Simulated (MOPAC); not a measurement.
# Property calculation of CH7AsSSi (part 1 of 2)

The run: property calculation of CH7AsSSi. Method and program: PM7, closed shell, dispersion built in, COSMO solvent dmso (MOPAC 23.2.5).

The geometry was optimised with PM7.

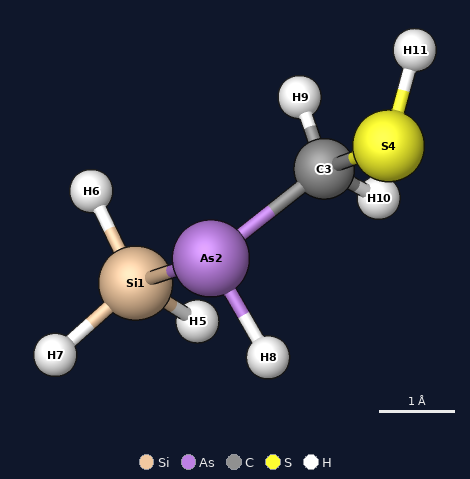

Figure 1. The structure (ball-and-stick view, seen at a tilt; atoms are numbered from 1 in the order of the input).

### Summary

- outcome: converged
- heat of formation: −20.65 kcal/mol
- basis functions: 38
- HOMO: −9.33 eV
- LUMO: −1.44 eV
- dipole moment: 2.91 D
- hardware: 1 thread of Arm Neoverse N1, 98 GiB of memory available, shared host
- peak memory: 0.11 GiB

MOPAC's energies along a path are heats of formation.

### The input (calc.mop)
```
PM7 LOCALIZE VECTORS 1SCF PRTINT EPS=46.8 SINGLET AUX(PRECISION=6) THREADS=1
CH7AsSSi
[SiH3][AsH]CS
Si -0.685302 1 1.982766 1 0.106656 1
As -0.586323 1 -0.212988 1 0.905173 1
C 0.701365 1 -1.093060 1 -0.329055 1
S 0.835564 1 -2.832087 1 0.214896 1
H -1.041486 1 2.177748 1 -1.296418 1
H 0.589517 1 2.671081 1 0.304121 1
H -1.696537 1 2.683073 1 0.900801 1
H -1.894923 1 -0.709790 1 0.264453 1
H 1.706737 1 -0.604613 1 -0.317257 1
H 0.425585 1 -1.072737 1 -1.407768 1
H 2.142147 1 -3.067062 1 -0.001341 1
```

Command:
```bash
mopac calc.mop
```

### Log
```
MOPAC v23.2.5
PM7 CALCULATION RESULTS

 *  PM7        - The PM7 Hamiltonian to be used
 *  SINGLET    - SPIN STATE DEFINED AS A SINGLET
 *  EPS=46.8   - USE COSMO IMPLICIT SOLVATION MODEL
 *  1SCF       - DO 1 SCF AND THEN STOP
 *  THREADS=1  - MULTI-THREADING NOT USED
 *  PRTINT     - INTERATOMIC DISTANCES TO BE PRINTED
 *  AUX        - OUTPUT AUXILIARY INFORMATION
 *  VECTORS    - FINAL EIGENVECTORS TO BE PRINTED
 *  LOCALIZE   - LOCALIZED ORBITALS TO BE PRINTED
PM7 LOCALIZE VECTORS 1SCF PRTINT EPS=46.8 SINGLET AUX(PRECISION=6) THREADS=1
 CH7AsSSi
 [SiH3][AsH]CS
   ATOM   CHEMICAL          X               Y               Z
  NUMBER   SYMBOL      (ANGSTROMS)     (ANGSTROMS)     (ANGSTROMS)

     1      Si         -0.68530200  *   1.98276600  *   0.10665600  *
     2      As         -0.58632300  *  -0.21298800  *   0.90517300  *
     3       C          0.70136500  *  -1.09306000  *  -0.32905500  *
     4       S          0.83556400  *  -2.83208700  *   0.21489600  *
     5       H         -1.04148600  *   2.17774800  *  -1.29641800  *
     6       H          0.58951700  *   2.67108100  *   0.30412100  *
     7       H         -1.69653700  *   2.68307300  *   0.90080100  *
     8       H         -1.89492300  *  -0.70979000  *   0.26445300  *
     9       H          1.70673700  *  -0.60461300  *  -0.31725700  *
    10       H          0.42558500  *  -1.07273700  *  -1.40776800  *
    11       H          2.14214700  *  -3.06706200  *  -0.00134100  *

          CARTESIAN COORDINATES

    NO.       ATOM           X           Y           Z

     1        Si         -0.6853      1.9828      0.1067
     2        As         -0.5863     -0.2130      0.9052
     3         C          0.7014     -1.0931     -0.3291
     4         S          0.8356     -2.8321      0.2149
     5         H         -1.0415      2.1777     -1.2964
     6         H          0.5895      2.6711      0.3041
     7         H         -1.6965      2.6831      0.9008
     8         H         -1.8949     -0.7098      0.2645
     9         H          1.7067     -0.6046     -0.3173
    10         H          0.4256     -1.0727     -1.4078
    11         H          2.1421     -3.0671     -0.0013

           Empirical Formula: C H7 Si As S  =    11 atoms

      MOLECULAR POINT GROUP   :   C1

 SINGLET STATE CALCULATION

      RHF CALCULATION, NO. OF DOUBLY OCCUPIED LEVELS = 13

            INTERATOMIC DISTANCES

                 Si  1      As  2       C  3       S  4       H  5       H  6
 ------------------------------------------------------------------------------
    Si    1   0.000000
    As    2   2.338538   0.000000
     C    3   3.401969   1.988966   0.000000
     S    4   5.050501   3.059072   1.827049   0.000000
     H    5   1.460651   3.281737   3.830340   5.559302   0.000000
     H    6   1.462167   3.172021   3.818662   5.509388   2.337792   0.000000
     H    7   1.464135   3.101574   4.639144   6.107290   2.347811   2.362671
     H    8   2.956001   1.539405   2.690699   3.458636   3.391541   4.195748
     H    9   3.549096   2.627894   1.117807   2.450259   4.031503   3.516314
     H   10   3.586593   2.666987   1.113593   2.428257   3.567961   4.119904
     H   11   5.788514   4.051179   2.465752   1.345039   6.270628   5.952332

                  H  7       H  8       H  9       H 10       H 11
 ------------------------------------------------------------------
     H    7   0.000000
     H    8   3.457718   0.000000
     H    9   4.886186   3.649850   0.000000
     H   10   4.892750   2.883195   1.746340   0.000000
     H   11   6.972332   4.682447   2.520524   2.983614   0.000000

 -------------------------------------------------------------------------------
 PM7 LOCALIZE VECTORS 1SCF PRTINT EPS=46.8 SINGLET AUX(PRECISION=6) THREADS=1
 CH7AsSSi
 [SiH3][AsH]CS

     1SCF WAS SPECIFIED, SO BFGS WAS NOT USED
     SCF FIELD WAS ACHIEVED

                              PM7 CALCULATION

          FINAL HEAT OF FORMATION =        -20.65209 KCAL/MOL =     -86.40835 KJ/MOL
          VAN DER WAALS AREA      =        153.93 SQUARE ANGSTROMS

          DIELECTRIC ENERGY       =         -0.65268 EV
          COSMO AREA              =        153.93 SQUARE ANGSTROMS
          COSMO VOLUME            =        151.01 CUBIC ANGSTROMS

          IONIZATION POTENTIAL    =          9.328804 EV
          HOMO LUMO ENERGIES (EV) =         -9.329 -1.444
          NO. OF FILLED LEVELS    =         13
          MOLECULAR WEIGHT        =        154.1334         POINT GROUP:  C1

          MOLECULAR DIMENSIONS (Angstroms)

            Atom       Atom       Distance
            H    11    H     7     6.97233
            H     8    H     6     3.94616
           As     2    H     5     2.43626

          SCF CALCULATIONS        =          2

          WALL-CLOCK TIME         =      0.027 SECONDS
          COMPUTATION TIME        =      0.025 SECONDS

   ATOM   CHEMICAL          X               Y               Z
  NUMBER   SYMBOL      (ANGSTROMS)     (ANGSTROMS)     (ANGSTROMS)

     1      Si         -0.68530200  *   1.98276600  *   0.10665600  *
     2      As         -0.58632300  *  -0.21298800  *   0.90517300  *
     3       C          0.70136500  *  -1.09306000  *  -0.32905500  *
     4       S          0.83556400  *  -2.83208700  *   0.21489600  *
     5       H         -1.04148600  *   2.17774800  *  -1.29641800  *
     6       H          0.58951700  *   2.67108100  *   0.30412100  *
     7       H         -1.69653700  *   2.68307300  *   0.90080100  *
     8       H         -1.89492300  *  -0.70979000  *   0.26445300  *
     9       H          1.70673700  *  -0.60461300  *  -0.31725700  *
    10       H          0.42558500  *  -1.07273700  *  -1.40776800  *
    11       H          2.14214700  *  -3.06706200  *  -0.00134100  *

                             CARTESIAN COORDINATES

   1   Si       -0.685302000     1.982766000     0.106656000
   2   As       -0.586323000    -0.212988000     0.905173000
   3    C        0.701365000    -1.093060000    -0.329055000
   4    S        0.835564000    -2.832087000     0.214896000
   5    H       -1.041486000     2.177748000    -1.296418000
   6    H        0.589517000     2.671081000     0.304121000
   7    H       -1.696537000     2.683073000     0.900801000
   8    H       -1.894923000    -0.709790000     0.264453000
   9    H        1.706737000    -0.604613000    -0.317257000
  10    H        0.425585000    -1.072737000    -1.407768000
  11    H        2.142147000    -3.067062000    -0.001341000

            INTERATOMIC DISTANCES

                 Si  1      As  2       C  3       S  4       H  5       H  6
 ------------------------------------------------------------------------------
    Si    1   0.000000
    As    2   2.338538   0.000000
     C    3   3.401969   1.988966   0.000000
     S    4   5.050501   3.059072   1.827049   0.000000
     H    5   1.460651   3.281737   3.830340   5.559302   0.000000
     H    6   1.462167   3.172021   3.818662   5.509388   2.337792   0.000000
     H    7   1.464135   3.101574   4.639144   6.107290   2.347811   2.362671
     H    8   2.956001   1.539405   2.690699   3.458636   3.391541   4.195748
     H    9   3.549096   2.627894   1.117807   2.450259   4.031503   3.516314
     H   10   3.586593   2.666987   1.113593   2.428257   3.567961   4.119904
     H   11   5.788514   4.051179   2.465752   1.345039   6.270628   5.952332

                  H  7       H  8       H  9       H 10       H 11
 ------------------------------------------------------------------
     H    7   0.000000
     H    8   3.457718   0.000000
     H    9   4.886186   3.649850   0.000000
     H   10   4.892750   2.883195   1.746340   0.000000
     H   11   6.972332   4.682447   2.520524   2.983614   0.000000

           Empirical Formula: C H7 Si As S  =    11 atoms

      MOLECULAR POINT GROUP   :   C1

                EIGENVECTORS

   Root No.       5         6         7         8         9        10        11        12

                 5 A       6 A       7 A       8 A       9 A      10 A      11 A      12 A

               -15.112   -14.603   -13.060   -12.724   -12.166   -11.507   -11.375    -9.643

  S  Si    1   -0.0353   -0.1295    0.0116   -0.0090    0.0005   -0.0278    0.0173   -0.0380
  Px Si    1    0.1063   -0.0612   -0.4141    0.0994    0.5642   -0.0075   -0.0553   -0.0312
  Py Si    1   -0.0958   -0.2271    0.1075    0.0058    0.0830    0.4944   -0.1025    0.3050
  Pz Si    1    0.0760    0.0839    0.0892    0.6715   -0.0643    0.1554   -0.0366   -0.1431
  x2 Si    1   -0.0195   -0.0409    0.0052    0.0039    0.0232    0.0408   -0.0136   -0.0044
  xz Si    1    0.0126   -0.0120   -0.0428   -0.0501    0.0379   -0.0340    0.0092    0.0156
  z2 Si    1   -0.0202   -0.0186    0.0213   -0.0807   -0.0378   -0.0413    0.0195    0.0445
  yz Si    1   -0.0332   -0.0175    0.0116    0.0122   -0.0172    0.0700   -0.0209   -0.0588
  xy Si    1   -0.0234    0.0015   -0.0196   -0.0082    0.1107    0.0064   -0.0173   -0.0161
  S  As    2    0.2805    0.1448   -0.0331    0.1257    0.0105   -0.1398    0.0963    0.4275
  Px As    2    0.3153   -0.2277   -0.3421    0.0663   -0.2579   -0.0375    0.1431    0.1165
  Py As    2    0.0463    0.1678   -0.0840    0.1931   -0.0707   -0.4505    0.0832   -0.2236
  Pz As    2    0.1054   -0.0199    0.1315    0.1802    0.0659   -0.1523    0.0547    0.6926
  x2 As    2   -0.0003    0.0218    0.0497   -0.0646    0.0463    0.1259   -0.0677    0.0045
  xz As    2   -0.0574    0.0571    0.1023   -0.0110    0.1037   -0.0250   -0.0441   -0.0132
  z2 As    2   -0.0043   -0.0035   -0.0510   -0.0044   -0.0368    0.0166    0.0161    0.0717
  yz As    2   -0.0060   -0.0336   -0.0039   -0.0207   -0.0082    0.1159   -0.0016    0.0258
  xy As    2   -0.0333    0.0512    0.0406   -0.0091    0.0788    0.0028   -0.0500    0.0445
  S   C    3   -0.0004   -0.0431    0.0348    0.0114   -0.0174    0.0480    0.0559   -0.0154
  Px  C    3    0.2755    0.2248    0.4406   -0.0401    0.2578   -0.2024   -0.2236    0.0359
  Py  C    3    0.2635    0.2767   -0.2472   -0.1245   -0.2169    0.2010   -0.3520   -0.0046
  Pz  C    3    0.5601   -0.3332    0.1123   -0.1146   -0.0315    0.1227    0.0954   -0.2429
  S   S    4   -0.0309   -0.0613   -0.0782    0.0319   -0.0791   -0.1188   -0.2884   -0.0029
  Px  S    4    0.1490    0.4204   -0.0090   -0.1100    0.0707    0.2968    0.4940    0.0014
  Py  S    4    0.0221   -0.3170    0.3046    0.0521    0.1877   -0.0810    0.3734   -0.0703
  Pz  S    4    0.1833   -0.0767   -0.0504   -0.0782   -0.1124    0.1409   -0.2984    0.0857
  x2  S    4    0.0124    0.1221   -0.0736   -0.0326   -0.0318    0.0959    0.0321    0.0248
  xz  S    4   -0.0091   -0.0299   -0.0001    0.0076   -0.0072   -0.0189   -0.0347    0.0003
  z2  S    4   -0.0251   -0.0176   -0.0176    0.0161   -0.0215   -0.0546   -0.1235    0.0196
  yz  S    4    0.0301    0.0245   -0.0364   -0.0176   -0.0295    0.0317   -0.0421   -0.0008
  xy  S    4    0.0093   -0.0118    0.0351    0.0080    0.0153   -0.0483   -0.0581    0.0019
  S   H    5   -0.0954   -0.1522    0.0263   -0.5271   -0.0601   -0.1336    0.0600    0.1621
  S   H    6    0.0071   -0.1866   -0.2187    0.1366    0.4487    0.1869   -0.0807    0.0066
  S   H    7   -0.0808   -0.0994    0.3025    0.2330   -0.3334    0.2574   -0.0148    0.0077
  S   H    8   -0.1233    0.1769    0.2344   -0.1153    0.2374    0.1703   -0.1491   -0.1238
  S   H    9    0.2517    0.1869    0.2116   -0.0586    0.0861   -0.0370   -0.2261    0.0096
  S   H   10   -0.3960    0.1555   -0.1434    0.0851   -0.0413   -0.0143    0.0042    0.1687
  S   H   11    0.0703    0.3278   -0.0848   -0.0791    0.0054    0.2260    0.2936    0.0084

   Root No.      13        14        15        16        17        18        19        20

                13 A      14 A      15 A      16 A      17 A      18 A      19 A      20 A

                -9.329    -1.444    -1.357    -1.174    -1.159    -1.122    -0.598    -0.249
```
